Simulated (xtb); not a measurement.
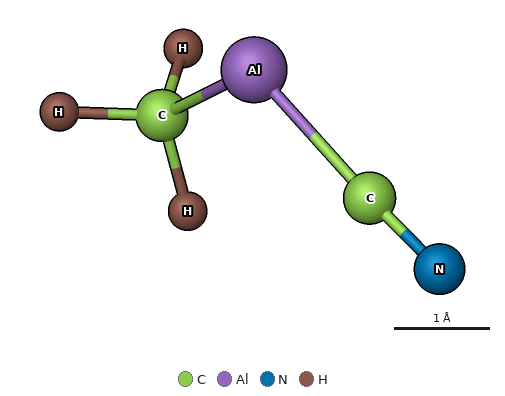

The structure (ball-and-stick view, seen at a tilt). Sticks mark near contacts. Bond lengths as drawn: Al–C 1.96 Å, C–H 1.09 Å and C–N 1.16 Å.

# Energy and gradient calculation, with input and output: C$_{2}$H$_{3}$AlN

The run: energy and gradient calculation of C$_{2}$H$_{3}$AlN, multiplicity 4. Method and program: GFN2-xTB (xtb 6.7.1).

The geometry is that of the parent species in another charge or spin state. The geometry comes from this level: PBE0-D4/def2-TZVP.

**What the program printed**
```
* xtb version 6.7.1
   ID    Z sym.   atoms
    1    6 C      1, 3
    2   13 Al     2
    3    7 N      4
    4    1 H      5-7

           -------------------------------------------------
          |                Calculation Setup                |
           -------------------------------------------------

          program call               : xtb --gfn2 --json --chrg 0 --uhf 3 --grad --parallel 1 -- input.xyz
          coordinate file            : input.xyz
          omp threads                :                     1

           -------------------------------------------------
          |                 G F N 2 - x T B                 |
           -------------------------------------------------

      * Hamiltonian:
        H0-scaling (s, p, d)           1.850000    2.230000    2.230000
        zeta-weighting                 0.500000
      * Dispersion:
        s8                             2.700000
        a1                             0.520000
        a2                             5.000000
        s9                             5.000000
      * Repulsion:
        kExp                           1.500000    1.000000
        rExp                           1.000000
      * Coulomb:
        alpha                          2.000000
        third order                    shell-resolved
        anisotropic                    true
        a3                             3.000000
        a5                             4.000000
        cn-shift                       1.200000
        cn-exp                         4.000000
        max-rad                        5.000000

          ...................................................
          :                      SETUP                      :
          :.................................................:
          :  # basis functions                  25          :
          :  # atomic orbitals                  24          :
          :  # shells                           12          :
          :  # electrons                        19          :
          :  max. iterations                   250          :
          :  Hamiltonian                  GFN2-xTB          :
          :  restarted?                      false          :
          :  GBSA solvation                  false          :
          :  PC potential                    false          :
          :  electronic temp.          300.0000000     K    :
          :  accuracy                    1.0000000          :
          :  -> integral cutoff          0.2500000E+02      :
          :  -> integral neglect         0.1000000E-07      :
          :  -> SCF convergence          0.1000000E-05 Eh   :
          :  -> wf. convergence          0.1000000E-03 e    :
          :  Broyden damping             0.4000000          :
          :  net charge                          0          :
          :  unpaired electrons                  3          :
          ...................................................

 iter      E             dE          RMSdq      gap      omega  full diag
   1     -9.4104742 -0.941047E+01  0.945E+00    1.06       0.0  T
   2     -9.1229107  0.287563E+00  0.101E+01    0.36       1.0  T
   3     -9.6349566 -0.512046E+00  0.409E+00    0.46       1.0  T
   4     -9.6551961 -0.202395E-01  0.267E+00    0.32       1.0  T
   5     -9.6771076 -0.219116E-01  0.134E+00    0.31       1.0  T
   6     -9.6787730 -0.166536E-02  0.885E-01    0.23       1.0  T
   7     -9.6774298  0.134316E-02  0.794E-01    0.20       1.0  T
   8     -9.6789666 -0.153678E-02  0.427E-01    0.22       1.0  T
   9     -9.6791787 -0.212037E-03  0.257E-01    0.21       1.0  T
  10     -9.6792760 -0.973808E-04  0.140E-01    0.22       1.0  T
  11     -9.6792965 -0.204629E-04  0.633E-02    0.21       1.0  T
  12     -9.6793020 -0.553064E-05  0.368E-02    0.21       1.0  T
  13     -9.6793048 -0.281587E-05  0.105E-02    0.21       3.6  T
  14     -9.6793051 -0.245940E-06  0.219E-03    0.21      17.3  T
  15     -9.6793051 -0.878723E-08  0.961E-04    0.21      39.4  T
  16     -9.6793051 -0.130913E-08  0.601E-04    0.21      62.9  T

   *** convergence criteria satisfied after 16 iterations ***

         #    Occupation            Energy/Eh            Energy/eV
      -------------------------------------------------------------
         1        2.0000           -0.6218014             -16.9201
       ...           ...                  ...                  ...
         5        2.0000           -0.4943698             -13.4525
         6        2.0000           -0.4618439             -12.5674
         7        2.0000           -0.4552500             -12.3880
         8        2.0000           -0.4484253             -12.2023
         9        1.0000           -0.3970311             -10.8038
        10        1.0000           -0.3061349              -8.3304
        11        0.9845           -0.2384161              -6.4876 (HOMO)
        12        0.0155           -0.2305269              -6.2730 (LUMO)
        13                         -0.1891107              -5.1460
        14                         -0.1718218              -4.6755
        15                         -0.1278642              -3.4794
        16                         -0.0760677              -2.0699
       ...                                ...                  ...
        24                          0.9665128              26.3002
      -------------------------------------------------------------
                  HL-Gap            0.0078892 Eh            0.2147 eV
             Fermi-level           -0.3285996 Eh           -8.9417 eV

 SCC (total)                   0 d,  0 h,  0 min,  0.003 sec
 SCC setup                      ...        0 min,  0.000 sec (  1.569%)
 Dispersion                     ...        0 min,  0.000 sec (  0.878%)
 classical contributions        ...        0 min,  0.000 sec (  0.142%)
 integral evaluation            ...        0 min,  0.000 sec ( 11.976%)
 iterations                     ...        0 min,  0.002 sec ( 64.547%)
 molecular gradient             ...        0 min,  0.001 sec ( 18.452%)
 printout                       ...        0 min,  0.000 sec (  2.139%)

         :::::::::::::::::::::::::::::::::::::::::::::::::::::
         ::                     SUMMARY                     ::
         :::::::::::::::::::::::::::::::::::::::::::::::::::::
         :: total energy              -9.510939859965 Eh    ::
         :: gradient norm              0.092512604084 Eh/a0 ::
         :: HOMO-LUMO gap              0.214676771665 eV    ::
         ::.................................................::
         :: SCC energy                -9.679304984250 Eh    ::
         :: -> isotropic ES            0.020331777207 Eh    ::
         :: -> anisotropic ES          0.003208842402 Eh    ::
         :: -> anisotropic XC          0.009538989664 Eh    ::
         :: -> dispersion             -0.003012032175 Eh    ::
         :: repulsion energy           0.168365124285 Eh    ::
         :: add. restraining           0.000000000000 Eh    ::
         :: total charge               0.000000000000 e     ::
         :::::::::::::::::::::::::::::::::::::::::::::::::::::

           -------------------------------------------------
          |                Property Printout                |
           -------------------------------------------------

    * Orbital Energies and Occupations

         #    Occupation            Energy/Eh            Energy/eV
      -------------------------------------------------------------
         1        2.0000           -0.6218014             -16.9201
         2        2.0000           -0.6035014             -16.4221
         3        2.0000           -0.5043321             -13.7236
         4        2.0000           -0.4952064             -13.4753
         5        2.0000           -0.4943698             -13.4525
         6        2.0000           -0.4618439             -12.5674
         7        2.0000           -0.4552500             -12.3880
         8        2.0000           -0.4484253             -12.2023
         9        1.0000           -0.3970311             -10.8038
        10        1.0000           -0.3061349              -8.3304
        11        0.9845           -0.2384161              -6.4876 (HOMO)
        12        0.0155           -0.2305269              -6.2730 (LUMO)
        13                         -0.1891107              -5.1460
        14                         -0.1718218              -4.6755
        15                         -0.1278642              -3.4794
        16                         -0.0760677              -2.0699
        17                          0.0037835               0.1030
        18                          0.0198997               0.5415
        19                          0.1575970               4.2884
        20                          0.1989938               5.4149
        21                          0.2015698               5.4850
        22                          0.4132854              11.2461
       ...                                ...                  ...
        24                          0.9665128              26.3002
      -------------------------------------------------------------
                  HL-Gap            0.0078892 Eh            0.2147 eV
             Fermi-level           -0.3285996 Eh           -8.9417 eV

     #   Z          covCN         q      C6AA      α(0)
     1   6          3.613    -0.164    24.263     7.110
     2  13          1.684     0.166   198.156    34.454
     3   6          1.751    -0.023    31.899     9.134
     4   7          0.912    -0.186    25.018     7.233
     5   1          0.924     0.069     2.094     2.263
     6   1          0.924     0.069     2.094     2.263
     7   1          0.924     0.068     2.103     2.268

 Mol. C6AA /au·bohr⁶  :       1100.793867
 Mol. C8AA /au·bohr⁸  :      51846.723000
 Mol. α(0) /au        :         64.725359

Wiberg/Mayer (AO) data.
largest (>0.10) Wiberg bond orders for each atom

 ---------------------------------------------------------------------------
     #   Z sym  total        # sym  WBO       # sym  WBO       # sym  WBO
 ---------------------------------------------------------------------------
     1   6      3.855 --     2      0.946     7      0.932     5      0.923
                             6      0.923     4      0.102
     2  13      2.414 --     3      0.964     1      0.946     4      0.311
     3   6      3.641 --     4      2.644     2      0.964
     4   7      3.066 --     3      2.644     2      0.311     1      0.102
     5   1      0.995 --     1      0.923
     6   1      0.995 --     1      0.923
     7   1      0.995 --     1      0.932
 ---------------------------------------------------------------------------

Topologies differ in total number of bonds
Writing topology from bond orders to xtbtopo.mol

molecular dipole:
                 x           y           z       tot (Debye)
 q only:       -0.474       1.243      -0.239
   full:       -0.698       1.540      -0.367       4.397
molecular quadrupole (traceless):
                xx          xy          yy          xz          yz          zz
 q only:        1.523       4.165      -4.159      -0.686       2.251       2.636
  q+dip:        1.270       4.134      -3.527      -0.534       2.277       2.257
   full:        2.157       5.161      -5.398      -0.525       2.787       3.241

           -------------------------------------------------
          | TOTAL ENERGY               -9.510939859965 Eh   |
          | GRADIENT NORM               0.092512604084 Eh/α |
          | HOMO-LUMO GAP               0.214676771665 eV   |
           -------------------------------------------------

------------------------------------------------------------------------
------------------------------------------------------------------------
 total:
 *  cpu-time:     0 d,  0 h,  0 min,  0.009 sec
 * ratio c/w:     0.999 speedup
 SCF:
 *  cpu-time:     0 d,  0 h,  0 min,  0.003 sec
 * ratio c/w:     1.000 speedup
```

**Standard error**
```
normal termination of xtb
```

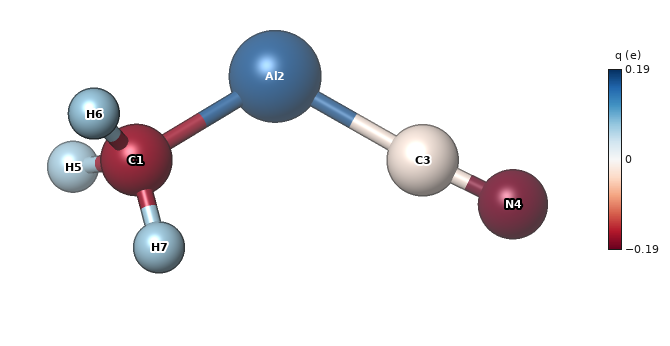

Mulliken charges, as the colour of each atom (ball-and-stick view, seen at a tilt; atoms are numbered from 1 in the order of the input). By element: C −0.16 to −0.02, Al +0.17, N −0.19 and H +0.07 e.

This output came from the following input.

**Input file (input.xyz)**
```
7

C     -0.67330000     0.88630000    -0.39550000
Al     0.92250000     0.33520000     0.59040000
C      1.25470000    -1.58850000     0.70720000
N      1.51640000    -2.70880000     0.81710000
H     -0.40460000     1.53790000    -1.23160000
H     -1.34830000     1.45490000     0.25040000
H     -1.20640000     0.01490000    -0.78360000
```

Run as:
```bash
xtb --gfn2 --json --chrg 0 --uhf 3 --grad --parallel 1 -- input.xyz > run.log
```

**Key numbers**

| quantity | value |
| --- | --- |
| outcome | converged |
| electrons treated | 19 |
| total energy | −9.510940 hartree |
| dispersion energy | −0.003012 hartree |
| basis functions | 25 |
| largest force | 3.191 eV/Å |
| dipole moment | 4.40 D |
| hardware | 1 thread of Arm Neoverse V2, 128 GiB of memory available, shared host |
| peak memory | 0.071 GiB |
